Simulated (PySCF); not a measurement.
C3H12NOPSi2

```xyz
20

C     2.0508    1.3290    0.5289
C     1.2673    0.6121   -0.2794
P     0.3155   -0.7492    0.4225
C     0.6997   -2.2044   -0.5757
O     0.5363   -0.9228    1.8961
N    -1.3211   -0.3979    0.1735
Si   -2.2092   -0.2654    1.7116
Si   -2.1149   -0.0584   -1.3539
H     2.1146    1.0732    1.5921
H     2.6381    2.1771    0.1639
H     1.1807    0.8398   -1.3483
H     0.1083   -3.0474   -0.1906
H     1.7687   -2.4351   -0.4638
H     0.4721   -2.0448   -1.6397
H    -1.7093    0.8320    2.5813
H    -3.5882    0.0979    1.2450
H    -2.2941   -1.5577    2.4422
H    -1.0895   -0.1981   -2.4331
H    -2.6648    1.3287   -1.3876
H    -3.2235   -1.0233   -1.6142
```

Geometry: PBE0-D3(BJ)/def2-SVP.

Computed with PySCF, CAM-B3LYP/def2-SVPD, SCF density, gas phase.

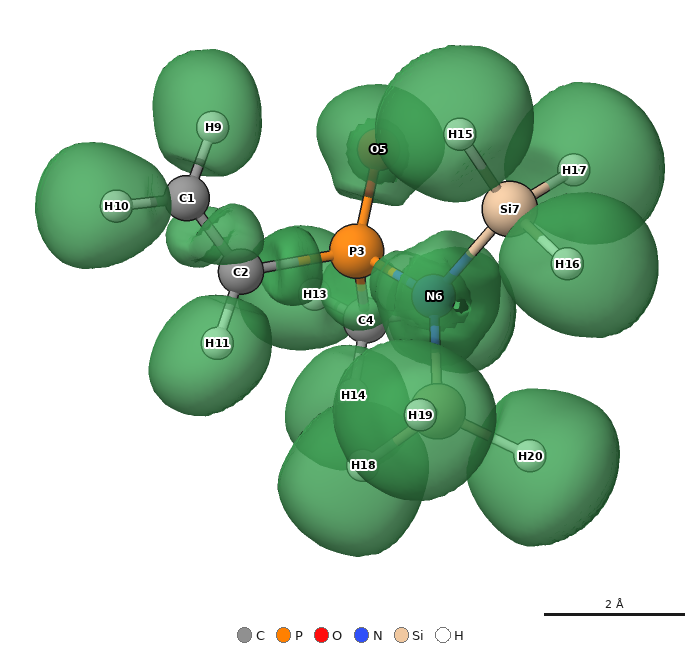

Figure 1. Isosurface of the ELF at 0.75 (green), seen at an oblique angle. Core shells and regions of very low density are left out.

> Where are the electrons localised?

The surface consists of one region between bonded C–C atoms (shared pairs), two regions between bonded C–P atoms (shared pairs), twelve regions around hydrogen nuclei, one region on N in which the atom's valence shell and bonds are merged and one region on O in which the atom's valence shell and bonds are merged. Profiles from the grid: C–C (1.33 Å): the ELF peaks at about 0.90 between the atoms (a multiple bond). P–O (1.50 Å): the ELF peaks at about 0.85 between the atoms, as expected for a short, strongly polar bond.

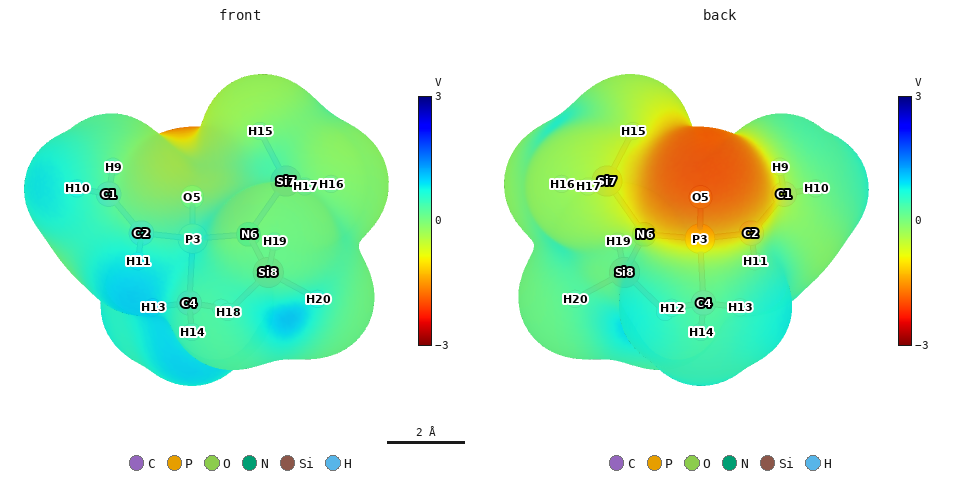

Figure 2. The electrostatic potential painted on the density surface at 0.001 e/bohr³, seen from the front and from behind; red is negative and blue positive.

> Which sites attract a positive test charge, and which a negative one?

A positive charge is drawn to the negative regions and a negative charge to the positive ones. The most negative region (about −2.0 V) lies over O5, the most positive (about +1.0 V) over Si8, H11 and H14. O5 is a likely acceptor of a hydrogen bond.

> How polar is the molecule by this calculation?

Its dipole moment is 3.63 D.

Timing: the TDDFT CAM-B3LYP/def2-SVPD run behind this (20 atoms in its input) took 12 min of wall time on one thread of Arm Neoverse V1, with a peak memory of 1.3 GiB. The host was shared with other jobs.
